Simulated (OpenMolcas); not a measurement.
# CCSD(T)/aug-pcseg-1 run of GeH3Cl (SMILES [Cl][GeH3])

Aim: the energy change on altering one bond length of GeH3Cl at CCSD(T)/aug-pcseg-1, from 2 runs. 

The calculation is run with OpenMolcas 26.06.

### Step 1. The system as given

GeH3Cl: 5 atoms, total charge 0, spin state singlet. As SMILES, `[Cl][GeH3]`. The coordinates come from a PBE0-D4/def2-TZVP relaxation.

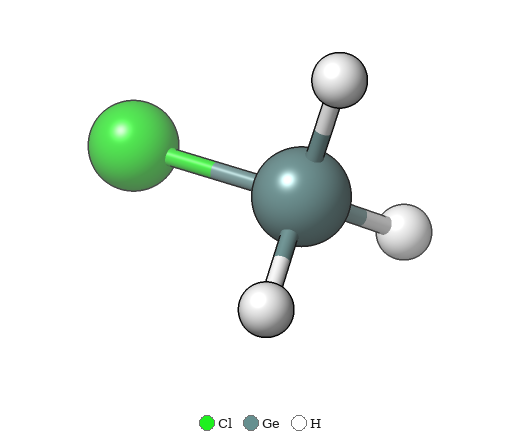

The structure, seen from a chosen angle (chlorine green, germanium teal, hydrogen white).

### Step 2. A single-point energy at CCSD(T)/aug-pcseg-1

mol.xyz

```xyz
5

Cl    -1.875800    -0.025100     0.641300
Ge     0.161800    -0.013900    -0.060600
H      0.160400     0.656200    -1.438100
H      0.619000    -1.473700    -0.140600
H      0.984500     0.782900     0.956700
```

job.inp

```
&GATEWAY
 BasLib = $CurrDir
 Coord = mol.xyz
 Basis = aug-pcseg-1
 Group = NoSym

&SEWARD

&SCF
 PrOrbitals = 1 1

&RASSCF
 FileOrb = $Project.ScfOrb
 Spin = 1
 Nactel = 0 0 0
 Inactive = 26
 Ras2 = 0
 OutOrbitals = Canonical
 OrbListing = Nothing

&MOTRA
 JobIph
 Frozen = 14

&CCSDT
 CCT
 Triples = 2
 Iterations = 50
 Extrapolation = 5 4
```

The basis set aug-pcseg-1 is read from a file made from the Basis Set Exchange's data (not shown).

Started as:

```sh
$ export MOLCAS_MEM=1860
$ pymolcas job.inp > job.log
```

What it wrote:

```text
--- Start Module: gateway ---
[...]
--- Stop Module: gateway /rc=_RC_ALL_IS_WELL_ ---
[...]
      Basis functions           90
[...]
       Convergence after  10 Iterations
[...]
::    Total SCF energy                              -2536.3423694072
[...]
      Total spin, S                                     0.0000000000
[...]
      Number of active orbitals                  0
[...]
      Spin quantum number                      0.0
[...]
      Active orbitals                            0
[...]
      Number of CSFs                             1
[...]
      Number of root(s) required                 1
[...]
      Convergence after  4 iterations
[...]
      Natural orbitals and occupation numbers for root  1
      ************************************************************************************************************************
      *                                                    Final results                                                     *
      ************************************************************************************************************************
[...]
::    RASSCF root number  1 Total energy:  -2536.34236941
[...]
      Total electronic charge=   52.000000
      Total            charge=   -0.000000
[...]
      Dipole Moment (debye):
      Origin of the operator (angstrom)=   -0.4634   -0.0173    0.1548
                   X=  2.1138E+00               Y=  1.1526E-02               Z= -7.2835E-01           Total=  2.2357E+00
      Quadrupole Moment (debye*angstrom):
[...]
--- Start Module: motra ---
[...]
      *** WARNING: Default frozen orbitals is overwritten by user input.
      *** Default values:  19
[...]
--- Stop Module: motra /rc=_RC_ALL_IS_WELL_ ---
[...]
--- Start Module: ccsdt ---
[...]
      Convergence after                    13  Iterations
      Total energy (diff) :   -2536.63125276      -0.00000000
[...]
 METHOD                       : CCSD+T(CCSD)+<T3(1)WT1> = CCSD(T)
[...]
       CCSD     =     -2536.6312527596110
[...]
--- Stop Module: ccsdt /rc=_RC_ALL_IS_WELL_ ---
[...]
```

Wall time 49 s (1 thread of Arm Neoverse V1, shared host); peak memory 0.49 GiB.

### Step 3. The distorted shape, same level

mol.xyz

```xyz
5

Cl    -1.875450    -0.192623     0.985672
Ge     0.162150    -0.181423     0.283772
H      0.160400     0.656200    -1.438100
H      0.619350    -1.641223     0.203772
H      0.984850     0.615377     1.301072
```

job.input

```
&gateway
 baslib=$CurrDir
 coord=mol.xyz
 basis=aug-pcseg-1
 group=NoSym

&seward

&scf
 prorbitals=1 1

&rasscf
 fileorb=$Project.ScfOrb
 spin=1
 nactel=0 0 0
 inactive=26
 ras2=0
 outorbitals=Canonical
 orblisting=Nothing

&motra
 jobiph
 frozen=14

&ccsdt
 cct
 triples=2
 iterations=50
 extrapolation=5 4
```

The basis set aug-pcseg-1 is read from a file made from the Basis Set Exchange's data (not shown).

Started as:

```sh
$ export MOLCAS_MEM=1860
$ pymolcas job.input > job.log
```

What it wrote:

```text
--- Start Module: gateway ---
[...]
--- Stop Module: gateway /rc=_RC_ALL_IS_WELL_ ---
[...]
      Basis functions           90
[...]
       Convergence after  10 Iterations
[...]
::    Total SCF energy                              -2536.3100184711
[...]
      Total spin, S                                     0.0000000000
[...]
      Number of active orbitals                  0
[...]
      Spin quantum number                      0.0
[...]
      Active orbitals                            0
[...]
      Number of CSFs                             1
[...]
      Number of root(s) required                 1
[...]
      Convergence after  4 iterations
[...]
      Natural orbitals and occupation numbers for root  1
      ************************************************************************************************************************
      *                                                    Final results                                                     *
      ************************************************************************************************************************
[...]
::    RASSCF root number  1 Total energy:  -2536.31001847
[...]
      Total electronic charge=   52.000000
      Total            charge=   -0.000000
[...]
      Dipole Moment (debye):
      Origin of the operator (angstrom)=   -0.4630   -0.1834    0.4960
                   X=  2.0028E+00               Y= -2.7330E-01               Z= -1.0562E-01           Total=  2.0241E+00
      Quadrupole Moment (debye*angstrom):
[...]
--- Start Module: motra ---
[...]
      *** WARNING: Default frozen orbitals is overwritten by user input.
      *** Default values:  19
[...]
--- Stop Module: motra /rc=_RC_ALL_IS_WELL_ ---
[...]
--- Start Module: ccsdt ---
[...]
      Convergence after                    13  Iterations
      Total energy (diff) :   -2536.60283518      -0.00000002
[...]
 METHOD                       : CCSD+T(CCSD)+<T3(1)WT1> = CCSD(T)
[...]
       CCSD     =     -2536.6028351846971
[...]
--- Stop Module: ccsdt /rc=_RC_ALL_IS_WELL_ ---
[...]
```

Run time: 49 s. Hardware: 1 thread of Arm Neoverse V1, shared host; peak memory 0.49 GiB.

### Step 4. What came out

Level: CCSD(T)/aug-pcseg-1, 14 core orbitals frozen.

| quantity | value |
| --- | --- |
| first shape: total energy | -2536.63860 Eh |
| first shape: dipole moment (mean-field density) | 2.24 D |
| first shape: HOMO energy (Hartree–Fock orbitals) | -12.08 eV |
| first shape: LUMO energy (Hartree–Fock orbitals) | 0.80 eV |
| first shape: HOMO–LUMO gap (Hartree–Fock orbitals) | 12.88 eV |
| first shape: correlation energy (14 core orbitals frozen) | -296.2 mEh |
| first shape: (T) correction | -7.35 mEh |
| distorted shape: total energy | -2536.61076 Eh |
| distorted shape: dipole moment (mean-field density) | 2.02 D |
| distorted shape: HOMO energy (Hartree–Fock orbitals) | -11.53 eV |
| distorted shape: LUMO energy (Hartree–Fock orbitals) | 0.74 eV |
| distorted shape: HOMO–LUMO gap (Hartree–Fock orbitals) | 12.27 eV |
| distorted shape: correlation energy (14 core orbitals frozen) | -300.7 mEh |
| distorted shape: (T) correction | -7.93 mEh |
| energy change with the Ge2–H3 bond stretched from 1.532 to 1.915 Å | 0.758 eV |

With the Ge2–H3 bond stretched from 1.532 to 1.915 Å the energy rises by 0.76 eV (73.1 kJ/mol). The first shape isn't relaxed at this level, so the change isn't measured from a minimum. Mulliken charges (first shape) of the mean-field density run from -0.56 on Cl1 to +0.15 on H3; in a basis this large or diffuse they mean little. The triples (first shape) make up 2.5 % of the correlation energy. The triples (distorted shape) make up 2.6 % of the correlation energy.
